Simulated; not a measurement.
# The potential across Nb(116)

A slab of Nb(116) between vacuum on both sides (HSE06, 6 × 4 k-points in the plane). The curve is the electrostatic potential energy of an electron, averaged over planes parallel to the surface; zero is the Fermi level.

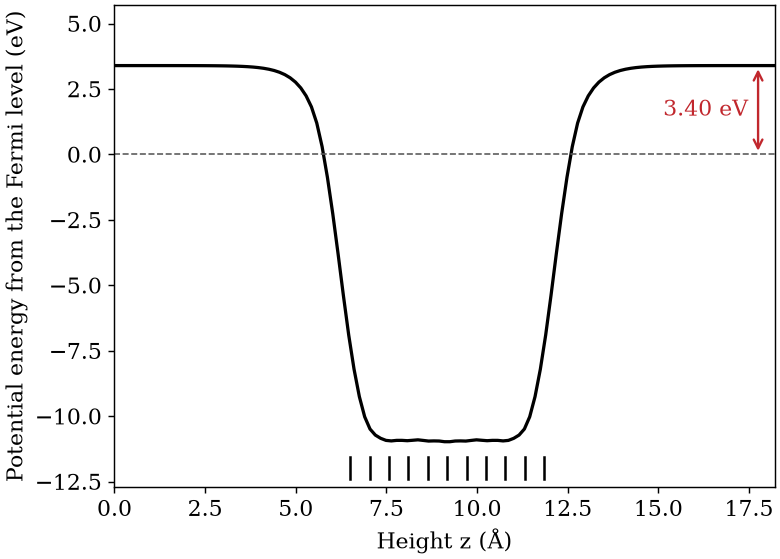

Away from the slab the potential is flat, and its height above the Fermi level is the work function: 3.40 eV on both faces. The ticks at the foot mark the 11 atomic layers, 5.4 Å from the first to the last. Near the atoms the curve depends on how their cores are smoothed; only its flat parts count here.

Values given without a source come from calculations.

Measured cost: 4.8 min on 8 threads of Arm Neoverse V2, shared host (SCF, HSE06, Nb, 11 atoms, k-mesh 6×4×1, cutoff 420 eV).
